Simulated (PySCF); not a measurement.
C$_{5}$H$_{8}$O$_{2}$SSi

```
atom    x (Å)    y (Å)    z (Å)
   C  -2.0563  -1.2572   1.7604
   S  -2.7505  -1.1447   0.0855
  Si  -1.9675   0.7643  -0.5287
   O  -2.3851   1.0242  -2.0671
   C  -0.1312   0.6191  -0.2974
   C   1.0406   0.4165  -0.0748
   C   2.4347   0.1965   0.2133
   C   3.3100   0.2608  -1.0118
   O   2.8384  -0.0184   1.3306
   H  -2.4900  -0.4830   2.3855
   H  -2.3201  -2.2357   2.1476
   H  -0.9772  -1.1497   1.7150
   H  -2.5112   1.8708   0.2362
   H  -2.5815   0.3142  -2.6731
   H   2.9933  -0.4987  -1.7248
   H   4.3488   0.0991  -0.7353
   H   3.1977   1.2339  -1.4870
```

Geometry: GFN2-xTB.

These are results of PySCF 2.14.0, PBE0/pcSseg-1, SCF density, gas phase, non-relativistic, not measurements.

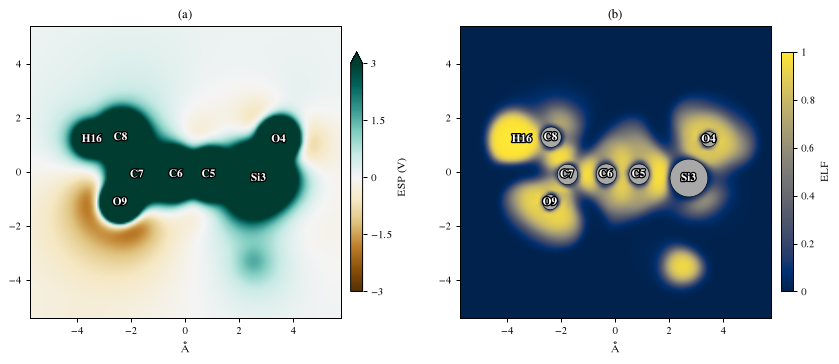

Figure 1. (a) molecular electrostatic potential; (b) ELF on the plane of atoms C6, C7 and C8. Grey discs cover the atomic cores in the ELF map.

Q: Describe what can be read from this map.

A: The section cuts through Si, O, C and H sites. C–O (1.21 Å): the ELF peaks at about 0.85 between the atoms: a multiple bond. C–C (1.21 Å): the ELF peaks at about 0.85 between the atoms: a multiple bond. Si–O (1.62 Å): the ELF peaks at about 0.85 between the atoms; a short, strongly polar bond. C–Si (1.86 Å): the ELF peaks at about 0.95 between the atoms: a covalent bond. The ELF also peaks beside O9 and O4, away from the bonds: lone-pair regions. In this plane, outside the dense part of the molecule, the potential is most negative (−1.9 V) near O9.

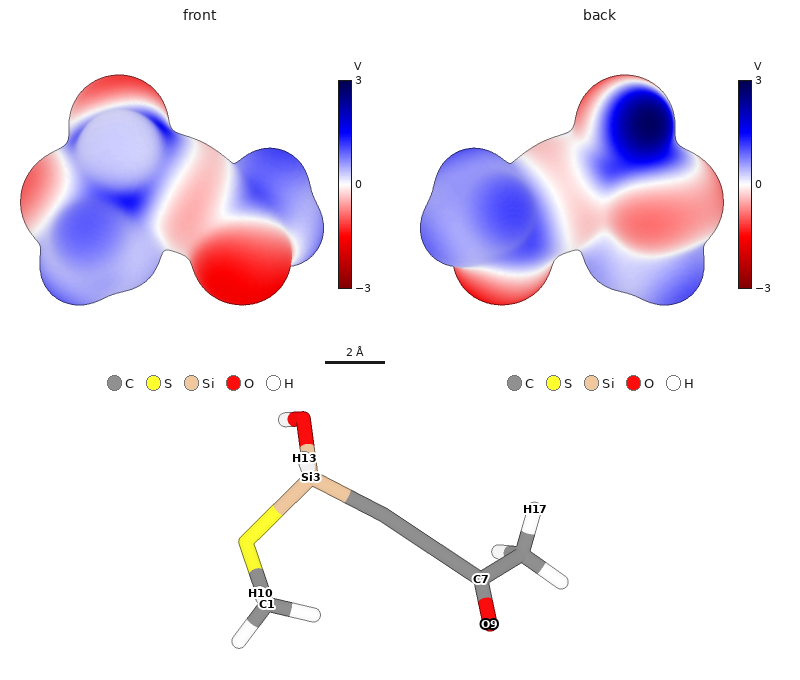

Figure 2. The electrostatic potential painted on the density surface at 0.002 e/bohr³, seen from the front and from behind; the colour scale runs from red (negative) to blue (positive). The bare structure is drawn below in the same view.

Q: Which sites attract a positive test charge, and which a negative one?

A: A positive charge is drawn to the negative regions and a negative charge to the positive ones. The most negative region (about −1.5 V, or −35 kcal/mol for a unit charge) lies over O9, the most positive (about +2.8 V, or +65 kcal/mol for a unit charge) over H14. O9 is a likely acceptor of a hydrogen bond.

Q: What dipole moment does the calculation give?

A: Its dipole moment is 1.87 D.

Run time: the PBE0/pcSseg-1 NMR shielding run behind this (17 atoms in its input) needed 76 s of wall time on one thread of Intel Xeon at 2.7 GHz, with a peak memory of 0.92 GiB. The host was shared with other jobs, which can slow a run.
